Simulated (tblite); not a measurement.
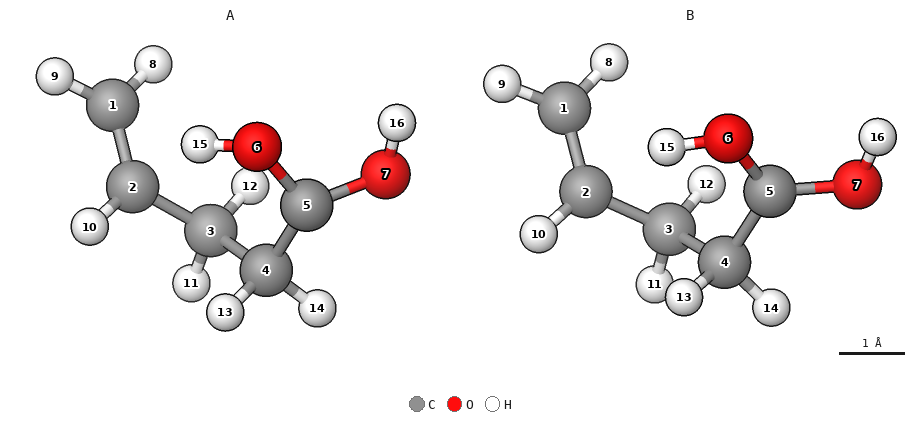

Two geometries of C5H9O2 (multiplicity 2), drawn at one scale. One is the start of a relaxation, the other its converged end. The picture is a ball-and-stick view, seen at a tilt.

Method: tblite, GFN2-xTB geometry optimisation, gas phase. 

> Which geometry has the lower energy?

Structure A is the relaxed one. H16 moves most after the best rigid fit: 0.41 Å. Largest moves by element: H 0.41 Å, C 0.28 Å, O 0.25 Å. Among the contacts that change: C1–C2 1.351 → 1.326 Å, C1–H8 1.096 → 1.078 Å, C3–C4 1.542 → 1.559 Å, C3–H11 1.108 → 1.093 Å. Among the angles between lasting bonds that change: O6–C5–O7 119.7° → 114.4°, H11–C3–H12 105.4° → 108.6°, C3–C2–H10 117.8° → 115.3°. The energy falls by 0.213 eV in 83 geometry steps.

Timing: the GFN2-xTB geometry optimisation behind this (16 atoms in its input) took 0.44 s of wall time on one thread of Arm Neoverse V1, with a peak memory of 0.18 GiB. The host was shared with other jobs.
